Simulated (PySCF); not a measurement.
Run report: C2H8GaO (charge −1), geometry relaxation

System: C2H8GaO, charge −1.
Method: PBE0-D3(BJ)/ma-def2-SVP geometry optimisation, gas phase (PySCF 2.14.0).

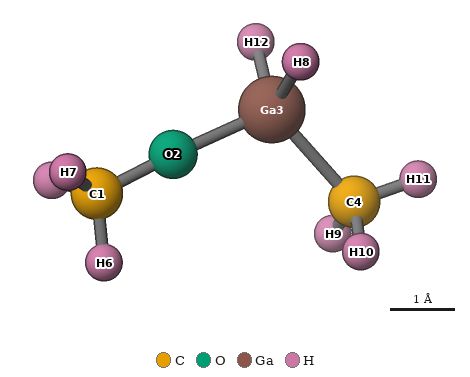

Figure 1. The structure as given in the input (ball-and-stick view, seen at a tilt; atoms are numbered from 1 in the order of the input). Sticks mark near contacts. Bond lengths as drawn: C–Ga 2.05 Å, C–H 1.10 Å, C–O 1.38 Å, Ga–H 1.57 to 1.58 Å and Ga–O 1.76 Å.

Key numbers:

```tsv
quantity	value
outcome	converged
total energy	−2080.360800 hartree
point group	C1
hardware	1 CPU thread, shared host
wall time	71 s
peak memory	0.49 GiB
```

The input:
```
{"job": {"xc": "PBE0", "basis": "ma-def2-SVP", "d3": "d3bj", "grid": 1, "kind": "geom"}, "charge": -1, "multiplicity": 1}
C     -2.140541    -0.415986     0.386424
O     -0.974086     0.053909    -0.171974
Ga     0.582681     0.531797    -0.850151
C      2.095941    -0.049224     0.398015
H     -2.529069    -1.289822    -0.160872
H     -1.994333    -0.723164     1.434918
H     -2.927943     0.355862     0.376102
H      0.497386     2.092329    -1.044904
H      2.138232    -1.142327     0.506527
H      1.971207     0.349671     1.414413
H      3.095384     0.261808     0.070534
H      0.683306    -0.135129    -2.276254
```

The first line tells a small driver script what to run in PySCF; the rest is the geometry in Å.

Run as:
```bash
OMP_NUM_THREADS=1 python <driver script> task.json out
```

What the program printed:
```
step   0  E = -2080.34000645  max force = 0.054616
step   1  E = -2080.34742431  max force = 0.019988
step   2  E = -2080.34885539  max force = 0.007936
step   3  E = -2080.34992148  max force = 0.008540
step   4  E = -2080.35248284  max force = 0.036502
step   5  E = -2080.35313915  max force = 0.047058
step   6  E = -2080.35805284  max force = 0.022061
step   7  E = -2080.36045018  max force = 0.006905
step   8  E = -2080.36072433  max force = 0.002568
step   9  E = -2080.36077512  max force = 0.000706
step  10  E = -2080.36078869  max force = 0.000691
step  11  E = -2080.36079531  max force = 0.000489
step  12  E = -2080.36080040  max force = 0.000388
optimisation converged
```

Trajectory as extended XYZ (Å, eV, eV/Å), 13 frames, from step=0 to step=12:
```
12
Properties=species:S:1:pos:R:3:forces:R:3 step=0 energy=-56608.93497
C    -2.1405   -0.4160    0.3864    1.6618   0.6100  -0.7361
O    -0.9741    0.0539   -0.1720   -2.8084  -0.9109   1.3805
Ga    0.5827    0.5318   -0.8501    1.8155   0.2997  -0.3817
C     2.0959   -0.0492    0.3980   -0.1910  -0.0691   0.0650
H    -2.5291   -1.2898   -0.1609   -0.2779  -0.3673  -0.1339
H    -1.9943   -0.7232    1.4349   -0.0964  -0.1639   0.4152
H    -2.9279    0.3559    0.3761   -0.3781   0.1934   0.0600
H     0.4974    2.0923   -1.0449    0.0919   0.7617   0.0365
H     2.1382   -1.1423    0.5065   -0.0753  -0.2586  -0.0527
H     1.9712    0.3497    1.4144   -0.1271   0.1587   0.2002
H     3.0954    0.2618    0.0705    0.2222   0.1732  -0.2503
H     0.6833   -0.1351   -2.2763    0.1627  -0.4269  -0.6026
12
Properties=species:S:1:pos:R:3:forces:R:3 step=1 energy=-56609.13682
C    -2.1303   -0.4687    0.3957   -0.4315  -0.1065   0.2252
O    -1.0587    0.1201   -0.1248    1.0278   0.6434  -0.4931
Ga    0.6411    0.6030   -0.8929   -0.3567  -0.1490  -0.0288
C     2.0798   -0.0288    0.4043   -0.0587   0.0052   0.0005
H    -2.4890   -1.3705   -0.1691    0.0049  -0.0454   0.0170
H    -1.9893   -0.8122    1.4565   -0.0202  -0.0807  -0.0218
H    -3.0187    0.2223    0.4373    0.0045  -0.1244   0.0110
H     0.5920    2.2344   -1.0762   -0.0011  -0.2625   0.1086
H     2.0777   -1.1287    0.5084   -0.0396   0.0062  -0.0423
H     1.9298    0.3936    1.4139   -0.0377   0.0340  -0.0208
H     3.0928    0.2665    0.0716   -0.0454   0.0234  -0.0465
H     0.7626   -0.1296   -2.3679   -0.0462   0.0564   0.2911
12
Properties=species:S:1:pos:R:3:forces:R:3 step=2 energy=-56609.17576
C    -2.1079   -0.4597    0.3932    0.0094  -0.1803   0.0298
O    -1.0402    0.1603   -0.1312    0.1123   0.4081  -0.0755
Ga    0.6428    0.6100   -0.8952   -0.2813  -0.1629  -0.0148
C     2.0535   -0.0292    0.4030    0.0506  -0.0208   0.0613
H    -2.4419   -1.3673   -0.1790    0.0225   0.0080   0.0082
H    -1.9541   -0.8205    1.4465    0.0257  -0.0156  -0.0420
H    -3.0200    0.1944    0.4510    0.0828  -0.0001  -0.0426
H     0.6154    2.2223   -1.0732    0.0034  -0.0360   0.0499
H     2.0279   -1.1282    0.5111   -0.0093   0.0068  -0.0117
H     1.9027    0.4088    1.4056   -0.0096   0.0103  -0.0148
H     3.0681    0.2501    0.0638   -0.0035   0.0022  -0.0059
H     0.7437   -0.1399   -2.3390   -0.0028  -0.0197   0.0581
12
Properties=species:S:1:pos:R:3:forces:R:3 step=3 energy=-56609.20477
C    -2.0713   -0.4537    0.3869    0.2336  -0.2433  -0.0702
O    -1.0373    0.2318   -0.1347   -0.4391   0.3596   0.1639
Ga    0.6278    0.6225   -0.8990   -0.0076  -0.1959   0.0075
C     2.0172   -0.0330    0.4093    0.0918  -0.0078   0.0270
H    -2.3626   -1.3640   -0.2031    0.0033   0.0170  -0.0006
H    -1.8851   -0.8331    1.4268    0.0115   0.0031  -0.0117
H    -3.0074    0.1554    0.4642    0.0164   0.0408  -0.0246
H     0.6424    2.2208   -1.0781    0.0114   0.1200  -0.0103
H     1.9565   -1.1286    0.5311    0.0116  -0.0045   0.0151
H     1.8738    0.4302    1.4012    0.0066  -0.0040   0.0049
H     3.0370    0.2143    0.0617    0.0228  -0.0147   0.0260
H     0.6989   -0.1614   -2.3095    0.0377  -0.0704  -0.1270
12
Properties=species:S:1:pos:R:3:forces:R:3 step=4 energy=-56609.27447
C    -1.9410   -0.4318    0.3585    0.6944  -0.3350  -0.2106
O    -1.0689    0.4849   -0.1350   -1.8770   0.2655   0.8060
Ga    0.5597    0.6626   -0.9053    1.0239  -0.2436  -0.1189
C     1.8922   -0.0502    0.4386    0.1069   0.0203  -0.0947
H    -2.0756   -1.3302   -0.3002   -0.0672   0.0738  -0.0436
H    -1.6212   -0.8615    1.3414   -0.0375   0.0431   0.0701
H    -2.9545   -0.0099    0.5205   -0.1252   0.0977  -0.0025
H     0.7310    2.2242   -1.1185    0.0622   0.3708  -0.1636
H     1.7127   -1.1238    0.6186    0.0540  -0.0279   0.0733
H     1.7934    0.4949    1.3928    0.0368  -0.0356   0.0482
H     2.9263    0.0738    0.0696    0.0504  -0.0433   0.0734
H     0.5357   -0.2319   -2.2243    0.0783  -0.1858  -0.4370
12
Properties=species:S:1:pos:R:3:forces:R:3 step=5 energy=-56609.29233
C    -1.7387   -0.4002    0.3127    0.6439  -0.1867  -0.0384
O    -1.1563    0.7678   -0.1071   -2.4198  -0.0271   1.0539
Ga    0.4395    0.7012   -0.8953    1.9937  -0.1198  -0.3981
C     1.7148   -0.0770    0.4806    0.0225   0.0271  -0.1643
H    -1.6913   -1.2233   -0.4460   -0.2100   0.1400  -0.1070
H    -1.2171   -0.8472    1.1932   -0.1130   0.0657   0.1766
H    -2.7933   -0.2546    0.5973   -0.3043   0.0080   0.0417
H     0.7933    2.2060   -1.1844    0.1825   0.4998  -0.3120
H     1.4036   -1.1034    0.7383    0.0954  -0.0355   0.1128
H     1.6983    0.5521    1.3864    0.0563  -0.0638   0.0873
H     2.7460   -0.1083    0.0868    0.0408  -0.0472   0.0802
H     0.2910   -0.3121   -2.1058    0.0120  -0.2603  -0.5328
12
Properties=species:S:1:pos:R:3:forces:R:3 step=6 energy=-56609.42604
C    -1.8600   -0.4304    0.3433    0.3568  -0.0431  -0.1485
O    -1.1522    0.6487   -0.1024   -1.1344   0.1227   0.5232
Ga    0.5061    0.6902   -0.8995    0.8345  -0.2162  -0.0161
C     1.8268   -0.0598    0.4576   -0.0478   0.0390  -0.1293
H    -1.9034   -1.2820   -0.3833   -0.0185   0.0577  -0.0265
H    -1.4602   -0.8770    1.2877    0.0306   0.0257   0.0259
H    -2.9109   -0.1503    0.5607   -0.1674  -0.0083   0.0260
H     0.7935    2.2377   -1.1724    0.0196   0.1843  -0.1548
H     1.5858   -1.1115    0.6899    0.0442  -0.0227   0.0667
H     1.7810    0.5296    1.3895    0.0358  -0.0366   0.0475
H     2.8609   -0.0205    0.0712    0.0288  -0.0226   0.0370
H     0.4224   -0.2736   -2.1856    0.0177  -0.0801  -0.2510
12
Properties=species:S:1:pos:R:3:forces:R:3 step=7 energy=-56609.49127
C    -1.8228   -0.4250    0.3367    0.1275   0.0436  -0.0232
O    -1.2210    0.7322   -0.0754   -0.3049   0.0468   0.1197
Ga    0.4802    0.7044   -0.8926    0.3551  -0.0870   0.0699
C     1.7916   -0.0682    0.4689   -0.1149   0.0372  -0.0731
H    -1.8137   -1.2366   -0.4329   -0.0283  -0.0031  -0.0051
H    -1.3569   -0.8711    1.2506    0.0004  -0.0206   0.0018
H    -2.8915   -0.2492    0.5957   -0.0399  -0.0219  -0.0048
H     0.8274    2.2458   -1.2184   -0.0319  -0.0056  -0.0828
H     1.5273   -1.1073    0.7341    0.0192  -0.0065   0.0250
H     1.7820    0.5359    1.3932    0.0235  -0.0182   0.0205
H     2.8234   -0.0733    0.0745    0.0110   0.0001  -0.0029
H     0.3638   -0.2863   -2.1776   -0.0167   0.0352  -0.0450
12
Properties=species:S:1:pos:R:3:forces:R:3 step=8 energy=-56609.49873
C    -1.7978   -0.4206    0.3337   -0.0299   0.0481   0.0297
O    -1.2467    0.7678   -0.0630   -0.0080  -0.0366  -0.0111
Ga    0.4718    0.7102   -0.8868    0.1321   0.0017   0.0491
C     1.7687   -0.0729    0.4745   -0.0614   0.0160  -0.0073
H    -1.7755   -1.2146   -0.4535   -0.0051  -0.0081  -0.0078
H    -1.3027   -0.8689    1.2312   -0.0001  -0.0177  -0.0076
H    -2.8699   -0.2914    0.6115   -0.0055  -0.0168   0.0020
H     0.8365    2.2427   -1.2444   -0.0252  -0.0232  -0.0441
H     1.4943   -1.1059    0.7541    0.0070   0.0013  -0.0005
H     1.7792    0.5351    1.3967    0.0133  -0.0062   0.0029
H     2.7985   -0.0981    0.0748    0.0011   0.0026  -0.0081
H     0.3334   -0.2822   -2.1721   -0.0183   0.0390   0.0028
12
Properties=species:S:1:pos:R:3:forces:R:3 step=9 energy=-56609.50011
C    -1.8068   -0.4210    0.3371    0.0074   0.0031  -0.0070
O    -1.2446    0.7600   -0.0627    0.0173   0.0133  -0.0182
Ga    0.4802    0.7095   -0.8850    0.0178  -0.0002   0.0363
C     1.7743   -0.0722    0.4741   -0.0166   0.0042   0.0148
H    -1.7899   -1.2170   -0.4487   -0.0071  -0.0127  -0.0044
H    -1.3141   -0.8725    1.2345   -0.0111  -0.0174   0.0020
H    -2.8795   -0.2870    0.6131    0.0181   0.0071   0.0042
H     0.8344    2.2419   -1.2516   -0.0180  -0.0155  -0.0197
H     1.5044   -1.1066    0.7523   -0.0008   0.0016  -0.0073
H     1.7873    0.5320    1.3989    0.0051  -0.0003  -0.0034
H     2.8039   -0.0941    0.0728   -0.0022   0.0005  -0.0055
H     0.3401   -0.2717   -2.1780   -0.0101   0.0163   0.0081
12
Properties=species:S:1:pos:R:3:forces:R:3 step=10 energy=-56609.50048
C    -1.8061   -0.4220    0.3375   -0.0353   0.0038  -0.0196
O    -1.2425    0.7586   -0.0613    0.0355  -0.0075  -0.0038
Ga    0.4831    0.7101   -0.8830   -0.0188   0.0008   0.0241
C     1.7758   -0.0712    0.4749    0.0073   0.0016   0.0131
H    -1.7947   -1.2183   -0.4488    0.0120   0.0030  -0.0004
H    -1.3193   -0.8779    1.2361    0.0106  -0.0011  -0.0072
H    -2.8784   -0.2836    0.6119    0.0024   0.0017   0.0126
H     0.8309    2.2409   -1.2574   -0.0071  -0.0018  -0.0091
H     1.5059   -1.1057    0.7527   -0.0041   0.0012  -0.0057
H     1.7926    0.5322    1.4000    0.0007   0.0010  -0.0029
H     2.8044   -0.0942    0.0709   -0.0011  -0.0011  -0.0020
H     0.3380   -0.2676   -2.1768   -0.0021  -0.0015   0.0007
12
Properties=species:S:1:pos:R:3:forces:R:3 step=11 energy=-56609.50066
C    -1.8054   -0.4217    0.3370   -0.0057  -0.0138  -0.0251
O    -1.2421    0.7596   -0.0601    0.0148   0.0009   0.0064
Ga    0.4828    0.7103   -0.8813   -0.0210   0.0037   0.0138
C     1.7754   -0.0705    0.4763    0.0122   0.0024   0.0042
H    -1.7922   -1.2163   -0.4512   -0.0009   0.0054   0.0003
H    -1.3152   -0.8798    1.2326    0.0015   0.0008   0.0003
H    -2.8772   -0.2858    0.6137    0.0026   0.0061   0.0101
H     0.8282    2.2399   -1.2615   -0.0012   0.0036  -0.0048
H     1.5036   -1.1043    0.7542   -0.0037   0.0005  -0.0015
H     1.7952    0.5335    1.4008   -0.0008   0.0006  -0.0008
H     2.8031   -0.0959    0.0701   -0.0006  -0.0014   0.0002
H     0.3337   -0.2679   -2.1737    0.0028  -0.0088  -0.0030
12
Properties=species:S:1:pos:R:3:forces:R:3 step=12 energy=-56609.50080
C    -1.8052   -0.4224    0.3361    0.0028  -0.0151  -0.0199
O    -1.2415    0.7597   -0.0579   -0.0018   0.0021   0.0146
Ga    0.4817    0.7104   -0.8795   -0.0078   0.0038   0.0012
C     1.7767   -0.0685    0.4773    0.0080   0.0030  -0.0050
H    -1.7928   -1.2146   -0.4545   -0.0047   0.0058  -0.0011
H    -1.3135   -0.8835    1.2293   -0.0023   0.0010   0.0009
H    -2.8764   -0.2866    0.6149    0.0013   0.0052   0.0090
H     0.8250    2.2391   -1.2647    0.0011   0.0039  -0.0026
H     1.5031   -1.1017    0.7559   -0.0017   0.0002   0.0027
H     1.7993    0.5365    1.4009   -0.0008   0.0001   0.0013
H     2.8033   -0.0964    0.0685   -0.0001  -0.0011   0.0014
H     0.3301   -0.2708   -2.1696    0.0059  -0.0089  -0.0027
```

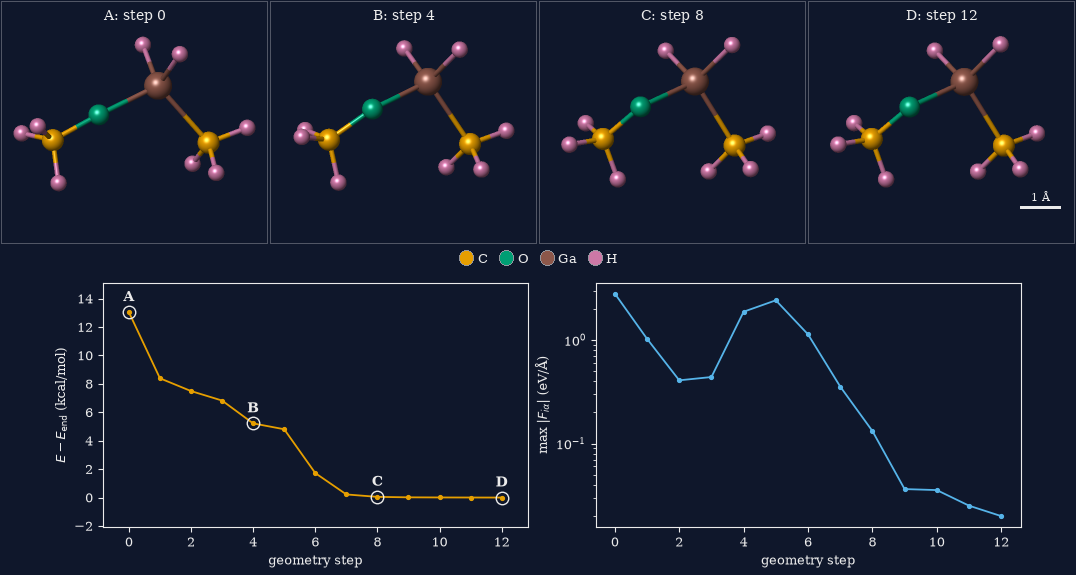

Figure 2. Frames of the relaxation (ball-and-stick view, seen at a tilt) above the curves, on which the letters mark them (steps are counted from 0).

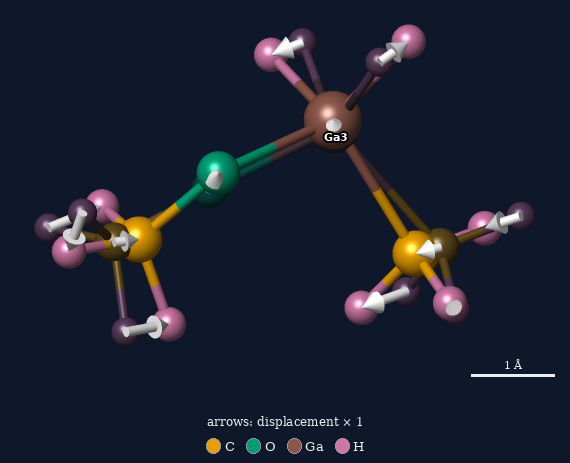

Figure 3. Start (faint) and end (solid) with the displacements as white arrows, at true length (ball-and-stick view, seen at a tilt). The two geometries are laid on each other by the best rigid fit. Over 12 geometry steps the energy falls by 13.0 kcal/mol. Largest force component: 2.8 eV/Å at the start, 0.02 eV/Å at the end. The atom that moves furthest after the best rigid fit is O2 (0.78 Å). By element the largest moves are O 0.78 Å, H 0.77 Å, C 0.33 Å, Ga 0.19 Å. Distances before and after: O2–Ga3 1.764 → 1.910 Å, Ga3–H12 1.578 → 1.628 Å, Ga3–H8 1.575 → 1.613 Å, C1–H5 1.102 → 1.119 Å. Among the angles that change: C1–O2–Ga3 175.3° → 118.3°, H8–Ga3–H12 108.1° → 113.7°, Ga3–C4–H11 114.3° → 110.8°. (Atoms are counted from 1 in the order of the input.)

Hardware used: one thread of Arm Neoverse V2. The machine was shared with other jobs.
